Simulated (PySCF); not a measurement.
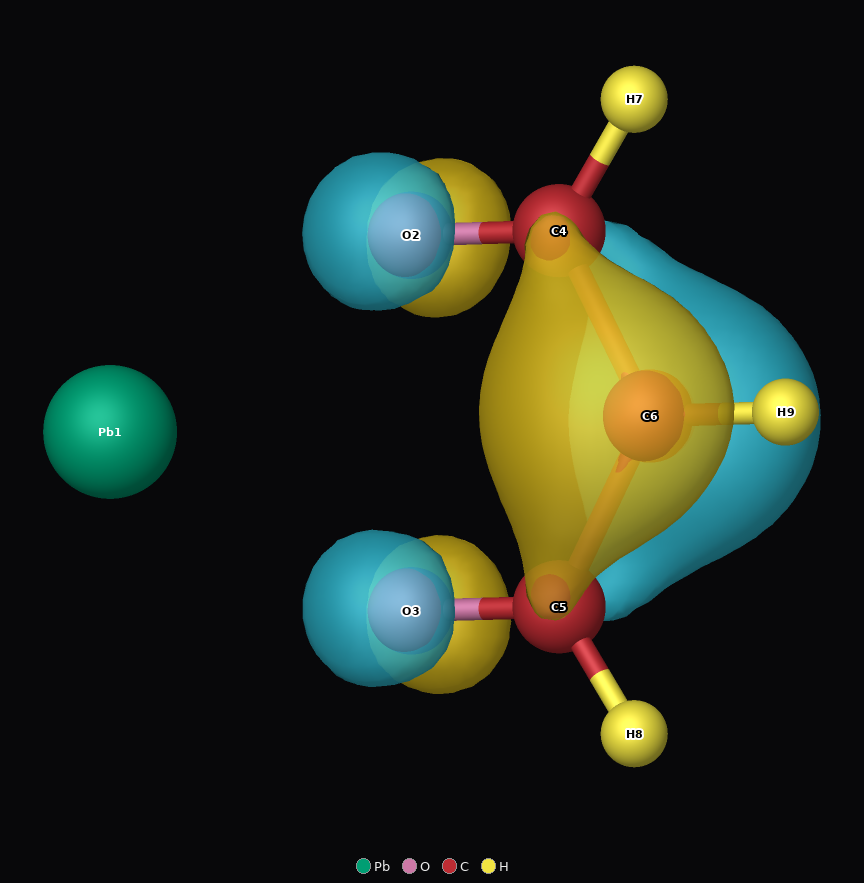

Pb···C3H3O2 (charge +3). The LUMO at ±0.15 Å⁻³ᐟ² (yellow and cyan are the two phases), seen at a tilt.

Core potentials replace the inner electrons of Pb.

The calculation used RKS PBE0, Pb def2-SVP with ECP60, O def2-SVP, C def2-SVP, H def2-SVP; non-relativistic Hamiltonian with scalar-relativistic core potentials where named; density fitting in PySCF.

```xyz
9

Pb    0.0000    0.0000   -1.3429
O     1.3480    0.0000    1.1263
O    -1.3480    0.0000    1.1263
C     1.3502    0.0000    2.3375
C    -1.3502    0.0000    2.3375
C     0.0000    0.0000    3.0788
H     2.2777    0.0000    2.9533
H    -2.2777    0.0000    2.9533
H     0.0000    0.0000    4.1927
```

### What is the character of this orbital?

By Hirshfeld shares it lies mainly on C6 (about 55 %), O2 (about 10 %), O3 (about 10 %), C4 (about 10 %) and C5 (about 10 %); it changes sign across the molecular plane (π type); π-antibonding (a node) across O2–C4 and O3–C5. Its energy is −20.70 eV.

Time and hardware: the PySCF run behind this (9 atoms in its input) took 19 s of wall time on 2 threads of Arm Neoverse V1. The host was shared, so the time is rough.
